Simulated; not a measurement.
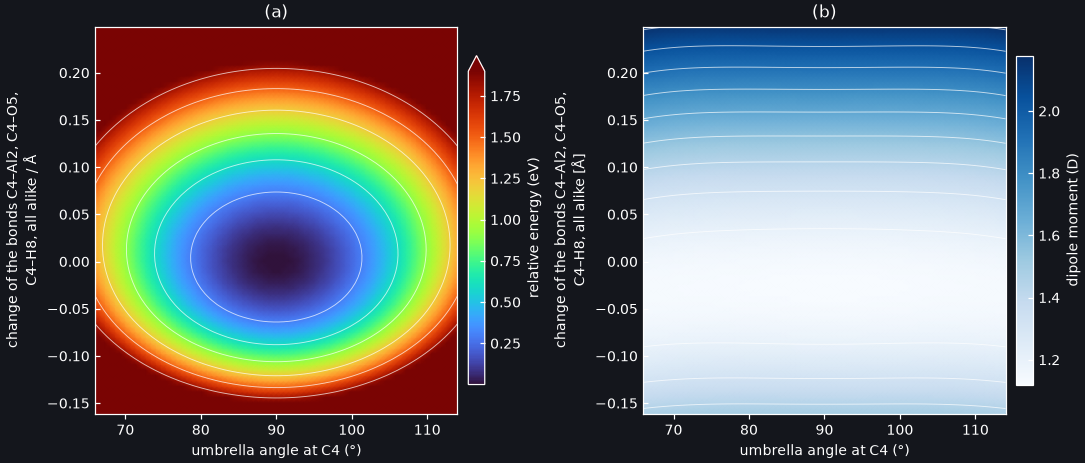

CH₃AlBrNO, SMILES [NH2][Al]([Br])[CH]=O. First axis: umbrella angle at C4 (between each of its bonds and their common axis; 90 is planar). Second axis: change of the bonds C4–Al2, C4–O5, C4–H8, all alike. Nothing is relaxed (all other coordinates rigid). Grid: 9 × 9 points; 72 points were computed and 9 follow by symmetry. Points are written as (first, second). Energies are in eV, from the relaxed molecule at the same level. These are results of an electronic-structure code, RKS PBE-D4/def2-SVP, not measurements.

Panel (a) is the energy; panel (b) is the computed dipole moment, in D.

Drawn: a smooth colour map with a few white contour lines, one colour for all values above the top of the scale. Between grid points the surface is interpolated.

How does the dipole moment vary over the map, and what is it at the lowest grid point?

Answer. Leaving out the highest fifth of the energies, it runs from 1.13 D at (90°, −0.007 Å) to 2.16 D at (90°, 0.249 Å). At the lowest grid point, (90°, −0.007 Å), it is 1.13 D.

```tsv
second ↓, first →	66	72	78	84	90	96	102	108	114
0.249	2.18	2.15	2.15	2.15	2.16	2.15	2.15	2.15	2.18
0.198	1.91	1.88	1.88	1.88	1.88	1.88	1.88	1.89	1.91
0.146	1.65	1.63	1.62	1.62	1.62	1.62	1.62	1.63	1.66
0.095	1.43	1.41	1.40	1.40	1.40	1.40	1.40	1.41	1.43
0.044	1.25	1.23	1.23	1.22	1.22	1.22	1.23	1.23	1.25
−0.007	1.15	1.14	1.13	1.13	1.13	1.13	1.13	1.14	1.15
−0.059	1.14	1.15	1.15	1.14	1.14	1.14	1.15	1.15	1.14
−0.110	1.26	1.27	1.27	1.27	1.27	1.27	1.27	1.27	1.26
−0.161	1.47	1.48	1.49	1.49	1.49	1.49	1.49	1.48	1.47
```

The run behind this (8 atoms in its input) took 14 min of wall time on one thread of Intel Xeon at 2.5 GHz (Skylake/Cascade Lake). The command was `dft run input.yaml --threads 1 --pin off --max-ram 2560MiB --backend cpu --events-out ev --progress --plain --runs-dir out`. The host was shared with other jobs. The program was a development build.
